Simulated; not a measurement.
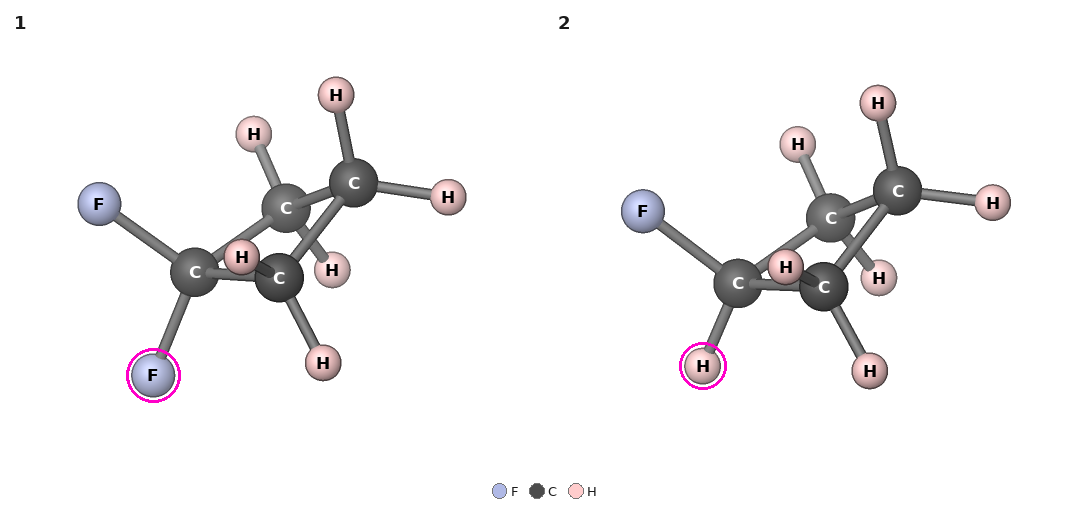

2 molecules with one skeleton, seen from the same side and at one scale; the atom that differs is circled. Charge 0, singlet. Computed geometries: PBE0-D4/def2-TZVP optimisations, one conformation each. Properties computed with an electronic-structure code.

One atom differs, called X below: F in panel 1, H in panel 2. Their formulas are C4H6F2 (`FC1(F)CCC1`), C4H7F (`FC1CCC1`).

Question: In which is the HOMO energy (Kohn–Sham orbital) higher (PBE0-D4/def2-TZVPP)?

Answer: In panel 2 (X = H).

Question: In which is the dipole moment larger (ωB97M-V/def2-TZVPP)?

Answer: In panel 1 (X = F).

Give the values. With PBE0-D4/def2-TZVP: length of X–C (Å), mean angle X–C–C (°). With PBE0-D4/def2-TZVPP: HOMO energy (Kohn–Sham orbital) (eV), HOMO–LUMO gap (eV). With ωB97M-V/def2-TZVPP: dipole moment (D).

```
                            quantity  1 (F)  2 (H)   2 − 1
                   length of X–C (Å)  1.352  1.092  −0.260
                mean angle X–C–C (°)  117.3  118.9    +1.6
HOMO energy (Kohn–Sham orbital) (eV)  −8.87  −8.60   +0.27
                  HOMO–LUMO gap (eV)  10.12   9.89   −0.23
                   dipole moment (D)   2.39   1.81   −0.58
```

Wall time of the runs with 12 atoms in the input: PBE0-D4/def2-TZVPP single point (2 runs), 2.6 to 2.7 s each; wB97M-V/def2-TZVPP single point (2 runs), 9.5 to 10 s each; PBE0-D4/def2-TZVP relaxation (2 runs), 15 to 21 s each. They ran on 4 threads of Arm Neoverse V1 (where recorded). This isn't a like-for-like benchmark. Some hosts were shared, and the program was a development build.
